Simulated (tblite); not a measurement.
## C$_{2}$H$_{3}$FGeO: geometry relaxation

C$_{2}$H$_{3}$FGeO, SMILES F[C]1=C[O][GeH2]1, computed with GFN2-xTB geometry optimisation, gas phase (tblite 0.8.0).

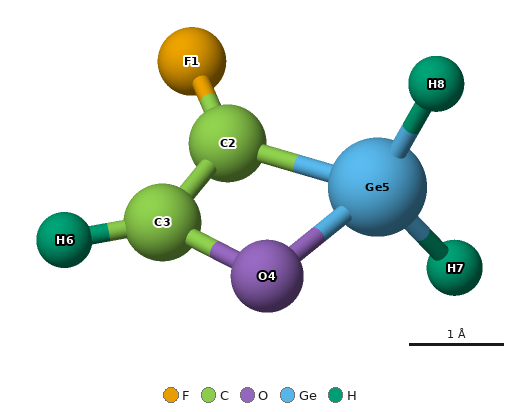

*The input geometry (ball-and-stick view, seen at a tilt; atoms are numbered from 1 in the order of the input). Sticks mark near contacts.*

The input:
```
{"job": {"kind": "relax", "xc": "GFN2-xTB", "basis": "xTB"}, "charge": 0, "multiplicity": 1}
F      1.273900    -0.444700     1.716500
C      0.583700    -0.036300     0.604900
C      0.795200     0.960600    -0.310100
O     -0.366100     0.726400    -1.164900
Ge    -0.922200    -0.628100    -0.189500
H      1.562500     1.707800    -0.387200
H     -0.724000    -1.986400    -0.912000
H     -2.193900    -0.290000     0.617700
```

The first line tells a small driver script what to run in tblite; the rest is the geometry in Å.

Hardware: 1 CPU thread, shared host.

Run as:
```bash
OMP_NUM_THREADS=1 python <driver script> task.json out
```

The program's output:
```
step      E/eV     max force
  0    -447.64558    3.921
  1    -447.98965    1.378
  2    -448.07457    1.118
  3    -448.16540    0.832
  4    -448.20167    0.620
  5    -448.25791    0.791
  6    -448.28660    0.749
  7    -448.34034    0.645
  8    -448.36300    0.560
  9    -448.37752    0.423
 10    -448.38395    0.399
 11    -448.39003    0.335
 12    -448.39326    0.173
 13    -448.39398    0.046
 14    -448.39405    0.016
 15    -448.39406    0.009
```

Trajectory as extended XYZ (Å, eV, eV/Å), 16 frames, from step=0 to step=15:
```
8
Properties=species:S:1:pos:R:3:forces:R:3 step=0 energy=-447.64558
F     1.2739   -0.4447    1.7165    0.2000   0.7020  -0.5740
C     0.5837   -0.0363    0.6049    3.3080   1.6880   1.2580
C     0.7952    0.9606   -0.3101   -1.5850  -2.4480   1.2720
O    -0.3661    0.7264   -1.1649    1.6770   1.8410  -0.4260
Ge   -0.9222   -0.6281   -0.1895   -2.9920  -2.2180  -0.5590
H     1.5625    1.7078   -0.3872   -0.3700   0.0970  -0.4970
H    -0.7240   -1.9864   -0.9120   -0.4480   0.5750   0.1230
H    -2.1939   -0.2900    0.6177    0.2100  -0.2380  -0.5970
8
Properties=species:S:1:pos:R:3:forces:R:3 step=1 energy=-447.98965
F     1.2768   -0.4346    1.7083    0.9250   0.4510   0.3970
C     0.6309   -0.0122    0.6229   -0.4080  -0.8430   0.5130
C     0.7725    0.9257   -0.2919    0.3380   0.7320  -0.4200
O    -0.3421    0.7527   -1.1710    1.1060   0.8020   0.1790
Ge   -0.9650   -0.6598   -0.1975   -0.2880  -0.5690   0.2520
H     1.5572    1.7092   -0.3943   -1.0260  -0.6060  -0.3570
H    -0.7304   -1.9782   -0.9102   -0.4710   0.2060  -0.1160
H    -2.1909   -0.2934    0.6092   -0.1770  -0.1730  -0.4490
8
Properties=species:S:1:pos:R:3:forces:R:3 step=2 energy=-448.07457
F     1.2909   -0.4263    1.7128    0.9310   0.3550   0.5080
C     0.6328   -0.0206    0.6335   -0.5380  -0.0920  -0.4460
C     0.7737    0.9306   -0.2950    0.0010  -0.3480   0.4410
O    -0.3218    0.7689   -1.1694    0.7020   0.4630   0.1650
Ge   -0.9764   -0.6735   -0.1951    0.2510  -0.0740   0.2850
H     1.5411    1.7005   -0.4008   -0.5900  -0.2230  -0.3500
H    -0.7384   -1.9737   -0.9116   -0.4570   0.0580  -0.2120
H    -2.1930   -0.2965    0.6011   -0.3000  -0.1400  -0.3900
8
Properties=species:S:1:pos:R:3:forces:R:3 step=3 energy=-448.16540
F     1.3307   -0.4068    1.7298    0.3000   0.4630  -0.2180
C     0.6270   -0.0286    0.6353    0.0200  -0.4420   0.4890
C     0.7720    0.9219   -0.2843   -0.0590  -0.3460   0.3480
O    -0.2786    0.8018   -1.1642   -0.1580  -0.1520   0.0180
Ge   -0.9876   -0.6941   -0.1862    0.6550   0.4720   0.2020
H     1.5080    1.6856   -0.4177    0.0940   0.2510  -0.1990
H    -0.7598   -1.9664   -0.9185   -0.4010  -0.1690  -0.3530
H    -2.2027   -0.3039    0.5812   -0.4510  -0.0770  -0.2860
8
Properties=species:S:1:pos:R:3:forces:R:3 step=4 energy=-448.20167
F     1.3474   -0.3932    1.7310    0.2950   0.3480  -0.0970
C     0.6265   -0.0390    0.6455    0.1490  -0.0970   0.2380
C     0.7707    0.9150   -0.2767    0.0490  -0.2950   0.3830
O    -0.2673    0.8101   -1.1624   -0.3320  -0.3500   0.0740
Ge   -0.9819   -0.6940   -0.1805    0.4750   0.3860   0.1000
H     1.4988    1.6846   -0.4261    0.1500   0.2030  -0.0870
H    -0.7727   -1.9666   -0.9260   -0.3840  -0.1220  -0.3210
H    -2.2126   -0.3075    0.5704   -0.4010  -0.0740  -0.2900
8
Properties=species:S:1:pos:R:3:forces:R:3 step=5 energy=-448.25791
F     1.3876   -0.3606    1.7340    0.2730   0.1230   0.1310
C     0.6302   -0.0578    0.6682    0.4370   0.3880  -0.0070
C     0.7727    0.8992   -0.2548    0.1110   0.0800  -0.0010
O    -0.2542    0.8158   -1.1559   -0.3590  -0.6120   0.3490
Ge   -0.9639   -0.6875   -0.1685   -0.1150   0.0230  -0.1480
H     1.4835    1.6850   -0.4426    0.1640   0.0040   0.1590
H    -0.8067   -1.9685   -0.9473   -0.3230   0.0740  -0.1710
H    -2.2401   -0.3162    0.5424   -0.1890  -0.0800  -0.3120
8
Properties=species:S:1:pos:R:3:forces:R:3 step=6 energy=-448.28660
F     1.4122   -0.3419    1.7373    0.2560   0.0390   0.2060
C     0.6388   -0.0623    0.6806    0.4420   0.4950  -0.1150
C     0.7753    0.8935   -0.2452    0.1050   0.1730  -0.1210
O    -0.2532    0.8085   -1.1464   -0.3180  -0.5790   0.3540
Ge   -0.9563   -0.6835   -0.1648   -0.3000  -0.1600  -0.1520
H     1.4785    1.6852   -0.4483    0.1580  -0.0590   0.2270
H    -0.8291   -1.9683   -0.9608   -0.2730   0.1680  -0.0900
H    -2.2570   -0.3219    0.5231   -0.0700  -0.0770  -0.3090
8
Properties=species:S:1:pos:R:3:forces:R:3 step=7 energy=-448.34034
F     1.4701   -0.3009    1.7484    0.1300  -0.0580   0.1890
C     0.6660   -0.0625    0.7055    0.2950   0.4520  -0.1980
C     0.7825    0.8859   -0.2287    0.0240   0.2100  -0.2510
O    -0.2587    0.7799   -1.1186   -0.1510  -0.2670   0.1680
Ge   -0.9456   -0.6786   -0.1591   -0.4390  -0.4710   0.0310
H     1.4724    1.6849   -0.4550    0.1420  -0.1030   0.2650
H    -0.8832   -1.9635   -0.9917   -0.1440   0.2960   0.0550
H    -2.2944   -0.3359    0.4747    0.1440  -0.0590  -0.2600
8
Properties=species:S:1:pos:R:3:forces:R:3 step=8 energy=-448.36300
F     1.4952   -0.2849    1.7551    0.0280  -0.0410   0.0700
C     0.6826   -0.0553    0.7133    0.1210   0.2390  -0.1290
C     0.7855    0.8862   -0.2265   -0.0480   0.1210  -0.2160
O    -0.2651    0.7621   -1.1042   -0.0520  -0.0370   0.0010
Ge   -0.9473   -0.6834   -0.1560   -0.2500  -0.4540   0.2110
H     1.4738    1.6841   -0.4528    0.1350  -0.0490   0.1980
H    -0.9080   -1.9568   -1.0038   -0.0900   0.2620   0.0670
H    -2.3077   -0.3425    0.4503    0.1560  -0.0420  -0.2020
8
Properties=species:S:1:pos:R:3:forces:R:3 step=9 energy=-448.37752
F     1.5095   -0.2766    1.7599   -0.0560   0.0080  -0.0680
C     0.6949   -0.0460    0.7151   -0.0450  -0.0040  -0.0240
C     0.7859    0.8886   -0.2298   -0.0830   0.0260  -0.1300
O    -0.2708    0.7503   -1.0959   -0.0090   0.0870  -0.1040
Ge   -0.9527   -0.6951   -0.1496    0.0680  -0.2510   0.3340
H     1.4783    1.6831   -0.4471    0.1120   0.0100   0.1070
H    -0.9240   -1.9477   -1.0094   -0.0630   0.1450   0.0160
H    -2.3121   -0.3471    0.4322    0.0760  -0.0200  -0.1310
8
Properties=species:S:1:pos:R:3:forces:R:3 step=10 energy=-448.38395
F     1.5151   -0.2728    1.7609   -0.0840   0.0290  -0.1180
C     0.6998   -0.0414    0.7152   -0.1020  -0.0780  -0.0010
C     0.7846    0.8900   -0.2335   -0.0670  -0.0130  -0.0610
O    -0.2736    0.7463   -1.0938    0.0030   0.0910  -0.1020
Ge   -0.9540   -0.7049   -0.1407    0.2150  -0.0900   0.3240
H     1.4825    1.6827   -0.4424    0.0660   0.0090   0.0600
H    -0.9325   -1.9409   -1.0117   -0.0470   0.0590  -0.0220
H    -2.3128   -0.3496    0.4216    0.0150  -0.0070  -0.0800
8
Properties=species:S:1:pos:R:3:forces:R:3 step=11 energy=-448.39003
F     1.5196   -0.2680    1.7599   -0.0850   0.0320  -0.1230
C     0.7030   -0.0380    0.7150   -0.0990  -0.0750  -0.0070
C     0.7822    0.8910   -0.2379   -0.0340  -0.0330   0.0040
O    -0.2762    0.7439   -1.0934    0.0230   0.0550  -0.0490
Ge   -0.9509   -0.7163   -0.1255    0.2480   0.0460   0.2210
H     1.4874    1.6822   -0.4368   -0.0030  -0.0180   0.0200
H    -0.9424   -1.9331   -1.0148   -0.0230  -0.0110  -0.0410
H    -2.3136   -0.3524    0.4090   -0.0270   0.0040  -0.0260
8
Properties=species:S:1:pos:R:3:forces:R:3 step=12 energy=-448.39326
F     1.5202   -0.2651    1.7570   -0.0520   0.0160  -0.0720
C     0.7027   -0.0371    0.7142   -0.0420  -0.0220  -0.0140
C     0.7801    0.8911   -0.2406   -0.0070  -0.0210   0.0240
O    -0.2769    0.7441   -1.0943    0.0270   0.0090   0.0060
Ge   -0.9449   -0.7226   -0.1123    0.1380   0.0700   0.0770
H     1.4900    1.6813   -0.4329   -0.0380  -0.0360   0.0020
H    -0.9481   -1.9285   -1.0170   -0.0030  -0.0220  -0.0240
H    -2.3141   -0.3538    0.4014   -0.0220   0.0050   0.0020
8
Properties=species:S:1:pos:R:3:forces:R:3 step=13 energy=-448.39398
F     1.5183   -0.2649    1.7548   -0.0160   0.0020  -0.0210
C     0.7012   -0.0375    0.7134   -0.0010   0.0090  -0.0090
C     0.7794    0.8909   -0.2410    0.0000  -0.0050   0.0120
O    -0.2762    0.7452   -1.0951    0.0120  -0.0110   0.0160
Ge   -0.9412   -0.7229   -0.1081    0.0330   0.0320   0.0040
H     1.4898    1.6804   -0.4320   -0.0280  -0.0250   0.0000
H    -0.9483   -1.9280   -1.0173    0.0020  -0.0030  -0.0040
H    -2.3138   -0.3537    0.4008   -0.0030   0.0020   0.0020
8
Properties=species:S:1:pos:R:3:forces:R:3 step=14 energy=-448.39405
F     1.5173   -0.2653    1.7542   -0.0020  -0.0020  -0.0030
C     0.7007   -0.0377    0.7131    0.0040   0.0080  -0.0030
C     0.7794    0.8908   -0.2408   -0.0020  -0.0010   0.0040
O    -0.2758    0.7454   -1.0952    0.0030  -0.0100   0.0070
Ge   -0.9405   -0.7220   -0.1082    0.0040   0.0090  -0.0050
H     1.4892    1.6800   -0.4322   -0.0120  -0.0110   0.0000
H    -0.9476   -1.9284   -1.0171    0.0020   0.0060   0.0020
H    -2.3136   -0.3535    0.4016    0.0050   0.0000  -0.0020
8
Properties=species:S:1:pos:R:3:forces:R:3 step=15 energy=-448.39406
F     1.5171   -0.2654    1.7540    0.0020  -0.0030   0.0010
C     0.7007   -0.0376    0.7131    0.0010   0.0020   0.0010
C     0.7793    0.8908   -0.2407   -0.0030  -0.0010   0.0010
O    -0.2758    0.7452   -1.0950   -0.0010  -0.0050   0.0000
Ge   -0.9404   -0.7215   -0.1085   -0.0010   0.0010  -0.0020
H     1.4889    1.6798   -0.4322   -0.0050  -0.0040  -0.0010
H    -0.9474   -1.9284   -1.0170    0.0010   0.0080   0.0030
H    -2.3135   -0.3534    0.4018    0.0060   0.0000  -0.0030
```

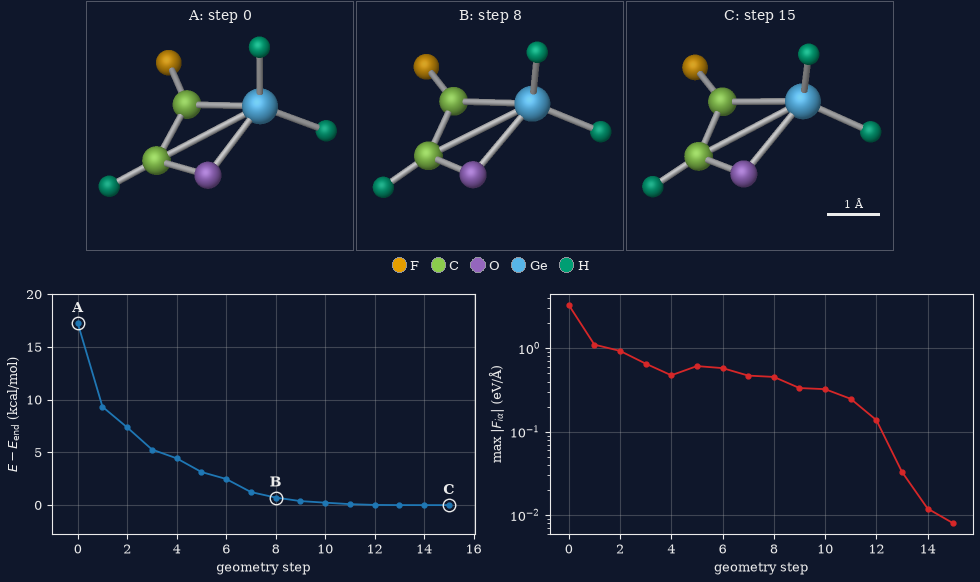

*Frames of the relaxation (ball-and-stick view, seen at a tilt) above the curves, on which the letters mark them (steps are counted from 0).*

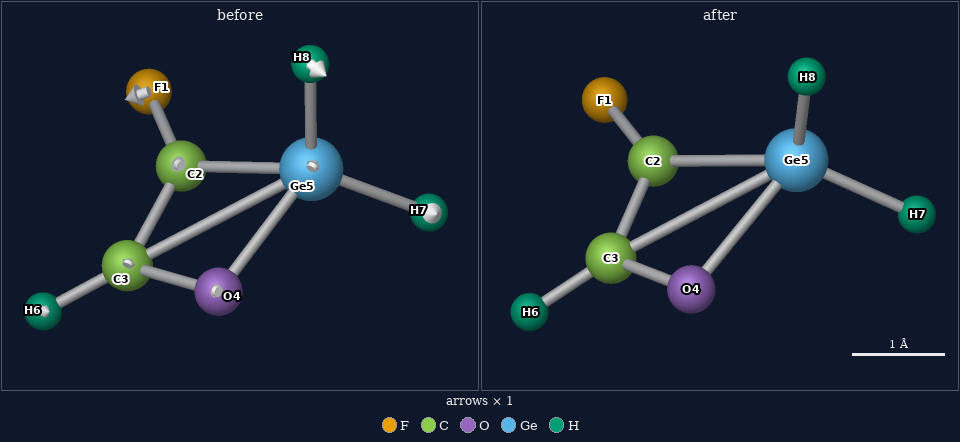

*Before (left) and after (right) the relaxation, at one scale (ball-and-stick view, seen at a tilt). The white arrows give the displacements, at true length.*

The largest move after the best rigid fit is that of F1, 0.30 Å. Largest moves by element: F 0.30 Å, H 0.26 Å, C 0.16 Å, Ge 0.12 Å, O 0.12 Å. Among the contacts that change: C2–Ge5 1.803 → 1.959 Å, O4–Ge5 1.759 → 1.888 Å, C3–O4 1.461 → 1.365 Å, Ge5–H7 1.551 → 1.511 Å. Among the angles that change: O4–C3–H6 129.6° → 118.4°, C2–C3–O4 98.7° → 109.1°, C2–Ge5–H7 112.7° → 122.4°. After 15 geometry steps the energy has fallen by 17.3 kcal/mol. The largest force component goes from 3.3 to 0.008 eV/Å. (Atoms are counted from 1 in the order of the input.)

Summary:

| quantity | value |
| --- | --- |
| outcome | converged |
| total energy | −448.3941 eV |
| peak memory | 0.18 GiB |

The GFN2-xTB geometry optimisation behind this (8 atoms in its input) needed 0.18 s of wall time on one thread of Intel Xeon at 2.5 GHz. The machine was shared, so the time is rough.
